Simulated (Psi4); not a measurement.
# C₂F₃N (charge +1): energy and gradient calculation

- system: C₂F₃N, charge +1, multiplicity 2
- method: M06-2X/cc-pVDZ, UKS (Psi4 1.11)

The geometry is that of the parent species in another charge or spin state. The geometry comes from this level: PBE0-D4/def2-TZVP.

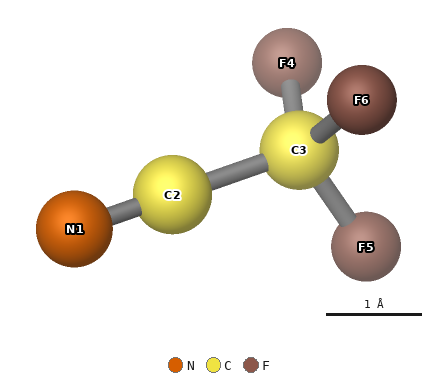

Fig. 1: The structure as given in the input (ball-and-stick view, seen at a tilt; atoms are numbered from 1 in the order of the input). Bond lengths as drawn: C–C 1.48 Å, C–F 1.33 Å and C–N 1.15 Å.

Input (job.inp):
```
memory 1600 mb

molecule {
  1 2
  N      1.022100    -1.705100     0.893500
  C      0.486200    -0.810600     0.417800
  C     -0.206400     0.345600    -0.197200
  F     -1.316000    -0.055800    -0.802300
  F      0.581500     0.927000    -1.091500
  F     -0.525200     1.234800     0.733600
  symmetry c1
}

set globals {
  basis                cc-pVDZ
  reference            uks
  puream               true
  e_convergence        1e-09
  d_convergence        1e-08
  scf_type             pk
  dft_radial_points    99
  dft_spherical_points 590
  maxiter              200
}

e = gradient('m06-2x')
print_variables()
```

Machine: 1 thread of Intel Xeon (Granite Rapids), 16 GiB of memory available, shared host.

Launched with:
```bash
psi4 -n 1 job.inp job.out
```

The program's output:
```
Psi4 1.11 release

gradient() will perform analytic gradient computation.

   => Loading Basis Set <=

    Name: CC-PVDZ
    Role: ORBITAL
    Keyword: BASIS

         ---------------------------------------------------------
                                   SCF
                              UKS Reference
                        1 Threads,   1525 MiB Core
         ---------------------------------------------------------

  ==> Geometry <==

    Molecular point group: c1
    Full point group: C1

    Geometry (in Angstrom), charge = 1, multiplicity = 2:

       Center              X                  Y                   Z               Mass
    ------------   -----------------  -----------------  -----------------  -----------------
         N            1.088018522882    -1.816196697622     0.965953948360    14.003074004430
         C            0.552118522882    -0.921696697622     0.490253948360    12.000000000000
         C           -0.140481477118     0.234503302378    -0.124746051640    12.000000000000
         F           -1.250081477118    -0.166896697622    -0.729846051640    18.998403162730
         F            0.647418522882     0.815903302378    -1.019046051640    18.998403162730
         F           -0.459281477118     1.123703302378     0.806053948360    18.998403162730

  Running in c1 symmetry.

  Rotational constants: A =      0.19081  B =      0.09887  C =      0.09887 [cm^-1]
  Rotational constants: A =   5720.44520  B =   2964.19678  C =   2964.08746 [MHz]
  Nuclear repulsion =  232.270648827243065

  Charge       = 1
  Multiplicity = 2
  Electrons    = 45
  Nalpha       = 23
  Nbeta        = 22

  ==> Algorithm <==

  SCF Algorithm Type is PK.
  DIIS enabled.
  MOM disabled.
  Fractional occupation disabled.
  Guess Type is SAD.
  Energy threshold   = 1.00e-09
  Density threshold  = 1.00e-08
  Integral threshold = 1.00e-12

  ==> Primary Basis <==

  Basis Set: CC-PVDZ
    Blend: CC-PVDZ
    Number of shells: 36
    Number of basis functions: 84
    Number of Cartesian functions: 90
    Spherical Harmonics?: true
    Max angular momentum: 2

  ==> DFT Potential <==

   => LibXC <=

    Version 7.1.2

   => Composite Functional: M06-2X <=

    Deriv               =              1
    GGA                 =           TRUE
    Meta                =           TRUE

    Exchange Hybrid     =           TRUE
    MP2 Hybrid          =          FALSE

   => Exchange Functionals <=

    1.0000   XC_HYB_MGGA_X_M06_2X

   => Exact (HF) Exchange <=

    0.5400               HF

   => Correlation Functionals <=

    1.0000   XC_MGGA_C_M06_2X

   => LibXC Density Thresholds  <==

    XC_MGGA_C_M06_2X:  1.00E-12
    XC_HYB_MGGA_X_M06_2X:  1.00E-15

   => Molecular Quadrature <=

    Radial Scheme          =       TREUTLER
    Pruning Scheme         =           NONE
    Nuclear Scheme         =       TREUTLER

    Blocking Scheme        =         OCTREE
    BS radius alpha        =              1
    Pruning alpha          =              1
    Radial Points          =             99
    Spherical Points       =            590
    Total Points           =         331070
    Total Blocks           =           2461
    Max Points             =            256
    Max Functions          =             84
    Weights Tolerance      =       1.00E-15

  ==> Integral Setup <==

  Using in-core PK algorithm.
   Calculation information:
      Number of atoms:                   6
      Number of AO shells:              36
      Number of primitives:            132
      Number of atomic orbitals:        90
      Number of basis functions:        84

      Integral cutoff                 1.00e-12
      Number of threads:                 1

  Performing in-core PK
  Using 12748470 doubles for integral storage.
  We computed 211887 shell quartets total.
  Whereas there are 222111 unique shell quartets.

  ==> DiskJK: Disk-Based J/K Matrices <==

    J tasked:                  Yes
    K tasked:                  Yes
    wK tasked:                  No
    Memory [MiB]:              379
    Schwarz Cutoff:          1E-12

  Cached 33.4% of DFT collocation blocks in 0.547 [GiB].

  Minimum eigenvalue in the overlap matrix is 2.5595867865E-03.
  Reciprocal condition number of the overlap matrix is 6.4670580027E-04.
    Using symmetric orthogonalization.

  ==> Pre-Iterations <==

  SCF Guess: Superposition of Atomic Densities via on-the-fly atomic UHF (no occupation information).

   -------------------------
    Irrep   Nso     Nmo
   -------------------------
     A         84      84
   -------------------------
    Total      84      84
   -------------------------

  ==> Iterations <==

                        Total Energy        Delta E     RMS |[F,P]|

   @UKS iter SAD:  -429.78199351588933   -4.29782e+02   0.00000e+00
   @UKS iter   1:  -429.67629042643813    1.05703e-01   6.39354e-03 DIIS/ADIIS
   @UKS iter   2:  -429.41891389061414    2.57377e-01   1.13277e-02 DIIS/ADIIS
   @UKS iter   3:  -429.78927334372014   -3.70359e-01   2.32414e-03 DIIS/ADIIS
   @UKS iter   4:  -429.80501259166761   -1.57392e-02   1.15897e-03 DIIS/ADIIS
   @UKS iter   5:  -429.81046459026214   -5.45200e-03   4.93718e-04 DIIS/ADIIS
   @UKS iter   6:  -429.81408725235195   -3.62266e-03   4.36927e-04 DIIS/ADIIS
   @UKS iter   7:  -429.81578769102180   -1.70044e-03   3.76623e-04 DIIS/ADIIS
   @UKS iter   8:  -429.81943708350019   -3.64939e-03   3.67187e-04 DIIS/ADIIS
   @UKS iter   9:  -429.81965071319786   -2.13630e-04   1.55373e-04 DIIS/ADIIS
   @UKS iter  10:  -429.82003311431032   -3.82401e-04   4.58631e-05 DIIS
   @UKS iter  11:  -429.82004723516332   -1.41209e-05   2.76585e-05 DIIS
   @UKS iter  12:  -429.82005539021662   -8.15505e-06   5.95566e-06 DIIS
   @UKS iter  13:  -429.82005551181749   -1.21601e-07   8.15803e-06 DIIS
   @UKS iter  14:  -429.82005607723465   -5.65417e-07   1.21324e-06 DIIS
   @UKS iter  15:  -429.82005605802851    1.92061e-08   1.89507e-06 DIIS
   @UKS iter  16:  -429.82005608638320   -2.83547e-08   1.30668e-07 DIIS
   @UKS iter  17:  -429.82005608646688   -8.36735e-11   1.17649e-07 DIIS
   @UKS iter  18:  -429.82005608662337   -1.56490e-10   4.94168e-08 DIIS
   @UKS iter  19:  -429.82005608671341   -9.00400e-11   4.80240e-08 DIIS
   @UKS iter  20:  -429.82005608678344   -7.00311e-11   4.79650e-08 DIIS
   @UKS iter  21:  -429.82005608670681    7.66249e-11   4.77104e-08 DIIS
   @UKS iter  22:  -429.82005608541664    1.29018e-09   4.25888e-08 DIIS
   @UKS iter  23:  -429.82005608179350    3.62314e-09   2.25998e-08 DIIS
   @UKS iter  24:  -429.82005608112502    6.68479e-10   1.27763e-08 DIIS
   @UKS iter  25:  -429.82005608104367    8.13429e-11   5.54000e-09 DIIS
  Energy and wave function converged.

  ==> Post-Iterations <==

   Electrons on quadrature grid:
      Nalpha   =   23.0000000369 ; deviation = 3.687e-08
      Nbeta    =   22.0000000405 ; deviation = 4.052e-08
      Ntotal   =   45.0000000774 ; deviation = 7.739e-08

   @Spin Contamination Metric:   2.474344791E-02
   @S^2 Expected:                7.500000000E-01
   @S^2 Observed:                7.747434479E-01
   @S   Expected:                5.000000000E-01
   @S   Observed:                5.000000000E-01

    Orbital Energies [Eh]
    ---------------------

    Alpha Occupied:

       1A    -25.544113     2A    -25.544079     3A    -25.544048
       4A    -15.262829     5A    -11.103235     6A    -11.029678
       7A     -1.726339     8A     -1.626835     9A     -1.626796
      10A     -1.457804    11A     -1.155615    12A     -1.004806
      13A     -0.968967    14A     -0.944064    15A     -0.944051
      16A     -0.840831    17A     -0.840828    18A     -0.803847
      19A     -0.803842    20A     -0.771346    21A     -0.766584
      22A     -0.766559    23A     -0.745581

    Alpha Virtual:

      24A     -0.309535    25A     -0.309534    26A     -0.118501
      27A      0.026452    28A      0.026478    29A      0.042316
      30A      0.080041    31A      0.215828    32A      0.215831
      33A      0.236479    34A      0.336138    35A      0.336142
      36A      0.358411    37A      0.372974    38A      0.550598
      39A      0.550600    40A      0.639526    41A      0.729585
      42A      0.729619    43A      0.799676    44A      0.799702
      45A      0.808022    46A      0.914919    47A      0.914939
      48A      1.033220    49A      1.079225    50A      1.079244
      51A      1.178030    52A      1.192291    53A      1.199519
      54A      1.199546    55A      1.271737    56A      1.338484
      57A      1.338509    58A      1.495464    59A      1.495503
      60A      1.570003    61A      1.634406    62A      1.634456
      63A      2.132571    64A      2.132604    65A      2.200700
      66A      2.200719    67A      2.319518    68A      2.420253
      69A      2.566874    70A      3.331207    71A      3.372271
      72A      3.372278    73A      3.373225    74A      3.378948
      75A      3.378982    76A      3.438878    77A      3.511774
      78A      3.511798    79A      3.713837    80A      3.868335
      81A      3.897403    82A      3.897424    83A      3.934833
      84A      3.934861

    Beta Occupied:

       1A    -25.543870     2A    -25.543837     3A    -25.543808
       4A    -15.242048     5A    -11.102953     6A    -11.029154
       7A     -1.725592     8A     -1.626094     9A     -1.626060
      10A     -1.413840    11A     -1.146412    12A     -0.993714
      13A     -0.943262    14A     -0.943252    15A     -0.819488
      16A     -0.819483    17A     -0.794247    18A     -0.794247
      19A     -0.773783    20A     -0.761901    21A     -0.761882
      22A     -0.745458

    Beta Virtual:

      23A     -0.554653    24A     -0.288338    25A     -0.288337
      26A     -0.119031    27A      0.029662    28A      0.029689
      29A      0.042577    30A      0.095231    31A      0.216278
      32A      0.216281    33A      0.232825    34A      0.331493
      35A      0.339777    36A      0.339781    37A      0.378773
      38A      0.554265    39A      0.554267    40A      0.672220
      41A      0.725353    42A      0.725373    43A      0.800938
      44A      0.800952    45A      0.810055    46A      0.914718
      47A      0.914739    48A      1.033760    49A      1.079365
      50A      1.079382    51A      1.178093    52A      1.201164
      53A      1.201192    54A      1.219026    55A      1.293070
      56A      1.353084    57A      1.353100    58A      1.516531
      59A      1.516555    60A      1.565635    61A      1.640820
      62A      1.640867    63A      2.141641    64A      2.141667
      65A      2.218747    66A      2.218759    67A      2.320824
      68A      2.450002    69A      2.571882    70A      3.331495
      71A      3.372674    72A      3.372679    73A      3.373570
      74A      3.379377    75A      3.379410    76A      3.439475
      77A      3.512222    78A      3.512245    79A      3.714020
      80A      3.868661    81A      3.897681    82A      3.897703
      83A      3.935014    84A      3.935042

    Final Occupation by Irrep:
              A
    DOCC [    22 ]
    SOCC [     1 ]
    NA   [    23 ]
    NB   [    22 ]

  @UKS Final Energy:  -429.82005608104367

   => Energetics <=

    Nuclear Repulsion Energy =            232.2706488272430647
    One-Electron Energy =               -1042.3096602333253031
    Two-Electron Energy =                 403.5507069545388958
    DFT Exchange-Correlation Energy =     -23.3317516295004026
    Empirical Dispersion Energy =           0.0000000000000000
    VV10 Nonlocal Energy =                  0.0000000000000000
    Total Energy =                       -429.8200560810436741

  UHF NO Occupations:
  HONO-2 :   21  A 1.9941364
  HONO-1 :   22  A 1.9941362
  HONO-0 :   23  A 1.0000000
  LUNO+0 :   24  A 0.0058638
  LUNO+1 :   25  A 0.0058636
  LUNO+2 :   26  A 0.0005944
  LUNO+3 :   27  A 0.0000764

Computation Completed

Properties will be evaluated at   0.000000,   0.000000,   0.000000 [a0]

Properties computed using the SCF density matrix

 Multipole Moments:

 ------------------------------------------------------------------------------------
     Multipole            Electronic (a.u.)      Nuclear  (a.u.)        Total (a.u.)
 ------------------------------------------------------------------------------------

 L = 1.  Multiply by 2.5417464519 to convert [e a0] to [Debye]
 Dipole X            :          0.2030373            0.9986296            1.2016670
 Dipole Y            :         -0.3386545           -1.6670183           -2.0056728
 Dipole Z            :          0.1795515            0.8866248            1.0661763
 Magnitude           :                                                    2.5697195

 ------------------------------------------------------------------------------------

	total time  =         48 seconds =       0.80 minutes

         ------------------------------------------------------------
                                   SCF GRAD
         ------------------------------------------------------------

  ==> Geometry <==

    Molecular point group: c1
    Full point group: C1

    Geometry (in Angstrom), charge = 1, multiplicity = 2:

       Center              X                  Y                   Z               Mass
    ------------   -----------------  -----------------  -----------------  -----------------
         N            1.088018522882    -1.816196697622     0.965953948360    14.003074004430
         C            0.552118522882    -0.921696697622     0.490253948360    12.000000000000
         C           -0.140481477118     0.234503302378    -0.124746051640    12.000000000000
         F           -1.250081477118    -0.166896697622    -0.729846051640    18.998403162730
         F            0.647418522882     0.815903302378    -1.019046051640    18.998403162730
         F           -0.459281477118     1.123703302378     0.806053948360    18.998403162730

  Nuclear repulsion =  232.270648827243065

  ==> Basis Set <==

  Basis Set: CC-PVDZ
    Blend: CC-PVDZ
    Number of shells: 36
    Number of basis functions: 84
    Number of Cartesian functions: 90
    Spherical Harmonics?: true
    Max angular momentum: 2

  ==> DirectJKGrad: Integral-Direct SCF Gradients <==

    Gradient:                    1
    J tasked:                  Yes
    K tasked:                  Yes
    wK tasked:                  No
    Integrals threads:           1
    Schwarz Cutoff:          1E-12

  ==> DFT Potential <==

   => LibXC <=

    Version 7.1.2

   => Composite Functional: M06-2X <=

    Deriv               =              1
    GGA                 =           TRUE
    Meta                =           TRUE

    Exchange Hybrid     =           TRUE
    MP2 Hybrid          =          FALSE

   => Exchange Functionals <=

    1.0000   XC_HYB_MGGA_X_M06_2X

   => Exact (HF) Exchange <=

    0.5400               HF

   => Correlation Functionals <=

    1.0000   XC_MGGA_C_M06_2X

   => LibXC Density Thresholds  <==

    XC_MGGA_C_M06_2X:  1.00E-12
    XC_HYB_MGGA_X_M06_2X:  1.00E-15

   => Molecular Quadrature <=

    Radial Scheme          =       TREUTLER
    Pruning Scheme         =           NONE
    Nuclear Scheme         =       TREUTLER

    Blocking Scheme        =         OCTREE
    BS radius alpha        =              1
    Pruning alpha          =              1
    Radial Points          =             99
    Spherical Points       =            590
    Total Points           =         331070
    Total Blocks           =           2461
    Max Points             =            256
    Max Functions          =             84
    Weights Tolerance      =       1.00E-15

  -Total Gradient:
     Atom            X                  Y                   Z
    ------   -----------------  -----------------  -----------------
       1        0.001113855775    -0.001843280882     0.000960550645
       2       -0.018931750919     0.031563562824    -0.016742674926
       3        0.048382182369    -0.080760930352     0.042878987545
       4       -0.018702992019     0.009838133077    -0.012939945922
       5       -0.000630653049     0.019138159870    -0.015740926512
       6       -0.011299904856     0.022088198005     0.001606378545

	total time  =          7 seconds =       0.12 minutes

  Variable Map:
  ----------------------------------------------------------------------------
  "CURRENT ENERGY"              =>    -429.820056081044
  "CURRENT REFERENCE ENERGY"    =>    -429.820056081044
  "DD SOLVATION ENERGY"         =>       0.000000000000
  "DFT FUNCTIONAL TOTAL ENERGY" =>    -429.820056081044
  "DFT TOTAL ENERGY"            =>    -429.820056081044
  "DFT VV10 ENERGY"             =>       0.000000000000
  "DFT XC ENERGY"               =>     -23.331751629500
  "GRID ELECTRONS ALPHA"        =>      23.000000036869
  "GRID ELECTRONS BETA"         =>      22.000000040521
  "GRID ELECTRONS TOTAL"        =>      45.000000077390
  "NUCLEAR REPULSION ENERGY"    =>     232.270648827243
  "ONE-ELECTRON ENERGY"         =>   -1042.309660233325
  "PCM POLARIZATION ENERGY"     =>       0.000000000000
  "PE ENERGY"                   =>       0.000000000000
  "SCF ITERATION ENERGY"        =>    -429.820056081044
  "SCF ITERATIONS"              =>      25.000000000000
  "SCF TOTAL ENERGY"            =>    -429.820056081044
  "TWO-ELECTRON ENERGY"         =>     403.550706954539
  "XC GRID RADIAL POINTS"       =>      99.000000000000
  "XC GRID SPHERICAL POINTS"    =>     590.000000000000
  "XC GRID TOTAL POINTS"        =>  331070.000000000000

  Array Variable Map:
  ----------------------------------------------------------------------------
  "CURRENT DIPOLE"              =>       1.201666954694 ... 1.066176263808 1 by 3
  "CURRENT GRADIENT"            =>       0.001113855775 ... 0.001606378545 6 by 3
  "DFT TOTAL GRADIENT"          =>       0.001113855775 ... 0.001606378545 6 by 3
  "SCF DIPOLE"                  =>       1.201666954694 ... 1.066176263808 1 by 3
  "SCF TOTAL ENERGIES"          =>    -429.781993515889 ... -429.820056081044 1 by 26
  "SCF TOTAL GRADIENT"          =>       0.001113855775 ... 0.001606378545 6 by 3

    Psi4 run time: 0:00:55.11
```

Key numbers:

- outcome: converged
- total energy: −429.820056 hartree
- basis functions: 84
- largest force: 5.320 eV/Å
- ⟨S²⟩: 0.775
- wall time: 56 s
- peak memory: 0.91 GiB
